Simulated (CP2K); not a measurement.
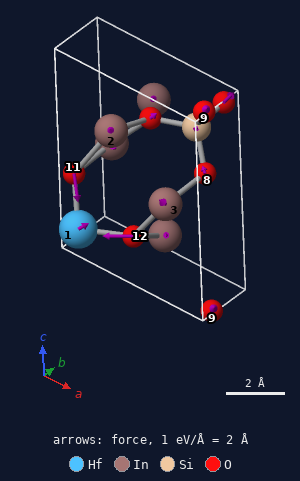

Starting geometry of solid HfIn4SiO6 (a generated structure, set up in P1) with the computed forces as purple arrows. Style: ball-and-stick. Shown: the cell of the calculation, slightly off an axis.

The run lets cell and atoms move.

Method: Kohn-Sham DFT of a periodic cell, PBE, GTH-PBE with UZH-DZVP basis in CP2K.

Input file:
```
&GLOBAL
  PROJECT hfin4sio6_vcrelax
  RUN_TYPE CELL_OPT
  PRINT_LEVEL LOW
&END GLOBAL
&FORCE_EVAL
  METHOD QS
  STRESS_TENSOR ANALYTICAL
  &DFT
    BASIS_SET_FILE_NAME BASIS_MOLOPT_UZH
    POTENTIAL_FILE_NAME POTENTIAL_UZH
    &MGRID
      CUTOFF 600
      REL_CUTOFF 60
      NGRIDS 4
    &END MGRID
    &QS
      METHOD GPW
      EPS_DEFAULT 1.0E-9
      EXTRAPOLATION USE_PREV_P
    &END QS
    &KPOINTS
      SCHEME MONKHORST-PACK 4 4 3
      GAMMA_CENTERED T
    &END KPOINTS
    &SCF
      SCF_GUESS ATOMIC
      EPS_SCF 1.0E-6
      MAX_SCF 100
      ADDED_MOS 33
      CHOLESKY OFF
      EPS_EIGVAL 1.0E-7
      &DIAGONALIZATION ON
        ALGORITHM STANDARD
      &END DIAGONALIZATION
      &MIXING ON
        METHOD BROYDEN_MIXING
        ALPHA 0.4
        BETA 1.5
        NBUFFER 8
      &END MIXING
      &SMEAR ON
        METHOD FERMI_DIRAC
        ELECTRONIC_TEMPERATURE 580.23
      &END SMEAR
    &END SCF
    &XC
      &XC_FUNCTIONAL PBE
      &END XC_FUNCTIONAL
    &END XC
    &PRINT
      &KPOINTS ON
      &END KPOINTS
      &MULLIKEN ON
        &EACH
          CELL_OPT 0
        &END EACH
        ADD_LAST NUMERIC
      &END MULLIKEN
      &MO ON
        ENERGIES T
        OCCUPATION_NUMBERS T
        &EACH
          QS_SCF 0
          CELL_OPT 0
        &END EACH
        ADD_LAST NUMERIC
      &END MO
    &END PRINT
  &END DFT
  &SUBSYS
    &CELL
      ABC 5.6986925986 6.1487103598 7.3079920741
      ALPHA_BETA_GAMMA 98.4881728059 111.8507501139 96.5462894959
      PERIODIC XYZ
    &END CELL
    &COORD
      SCALED
      Hf  0.1179300000 0.0155600000 0.1329200000
      In  0.3884200000 0.9990100000 0.7289100000
      In  0.7586500000 0.0084200000 0.4958600000
      In  0.2346100000 0.4884100000 0.5330000000
      In  0.5964900000 0.4821100000 0.2052800000
      Si  0.8677800000 0.4402900000 0.8554400000
      O   0.5531600000 0.3873800000 0.7929000000
      O   0.9345400000 0.3848300000 0.6559600000
      O   0.9841400000 0.2621800000 0.0034700000
      O   0.9908300000 0.6980600000 0.9845200000
      O   0.0866500000 0.0649300000 0.3937400000
      O   0.4868000000 0.1088300000 0.2179900000
    &END COORD
    &KIND Hf
      BASIS_SET DZVP-MOLOPT-PBE-GTH-q12
      POTENTIAL GTH-PBE-q12
    &END KIND
    &KIND In
      BASIS_SET DZVP-MOLOPT-PBE-GTH-q13
      POTENTIAL GTH-PBE-q13
    &END KIND
    &KIND Si
      BASIS_SET DZVP-MOLOPT-PBE-GTH-q4
      POTENTIAL GTH-PBE-q4
    &END KIND
    &KIND O
      BASIS_SET DZVP-MOLOPT-PBE-GTH-q6
      POTENTIAL GTH-PBE-q6
    &END KIND
    &PRINT
      &ATOMIC_COORDINATES ON
      &END ATOMIC_COORDINATES
      &CELL ON
      &END CELL
    &END PRINT
  &END SUBSYS
  &PRINT
    &FORCES ON
    &END FORCES
    &STRESS_TENSOR ON
    &END STRESS_TENSOR
  &END PRINT
&END FORCE_EVAL
&MOTION
  &CELL_OPT
    OPTIMIZER BFGS
    MAX_ITER 40
    MAX_FORCE [eV*angstrom^-1] 0.05
    RMS_FORCE [eV*angstrom^-1] 0.05
    MAX_DR 1.0E-2
    RMS_DR 1.0E-2
    EXTERNAL_PRESSURE [bar] 0.0
    PRESSURE_TOLERANCE [bar] 200
    KEEP_SPACE_GROUP T
  &END CELL_OPT
  &PRINT
    &TRAJECTORY ON
    &END TRAJECTORY
    &CELL ON
    &END CELL
    &FORCES ON
    &END FORCES
    &STRESS ON
    &END STRESS
    &RESTART OFF
    &END RESTART
    &RESTART_HISTORY OFF
    &END RESTART_HISTORY
  &END PRINT
&END MOTION
```

Run as
```bash
OMP_NUM_THREADS=1 mpirun -n 6 cp2k.psmp -i hfin4sio6_vcrelax.inp -o hfin4sio6_vcrelax.out
```

### Is this structure relaxed? If not, where do the atoms go?

It isn't relaxed: the largest force vector, on an O atom, is 0.54 eV/Å. The final displacements follow the starting forces only in part (cosine between the two patterns 0.55). The largest move relative to the cell is that of an In atom, 0.048 Å roughly along [1 −1 3]. Largest moves by element: In 0.048 Å, O 0.039 Å, Si 0.009 Å, Hf 0.004 Å. The drawn cell changes as follows: a 5.699 → 5.710 Å (+0.2 %), b 6.149 → 6.145 Å (−0.1 %), c 7.308 → 7.299 Å (−0.1 %), γ 96.5° → 96.4°; the volume changes by +0.1 %. Some distances before and after: In–O 2.537 → 2.591 Å, In–O 2.308 → 2.343 Å, In–O 2.334 → 2.366 Å, In–O 2.281 → 2.309 Å. The space group stays P1 (No. 1). Over 19 geometry steps the energy falls by 2.4 meV per atom. The largest force component goes from 0.47 to 0.048 eV/Å.

Run time: the PBE cell relaxation behind this (12 atoms in its input) took 9.6 min on 6 MPI ranks of Arm Neoverse V1. The host was shared with other jobs, which can slow a run.
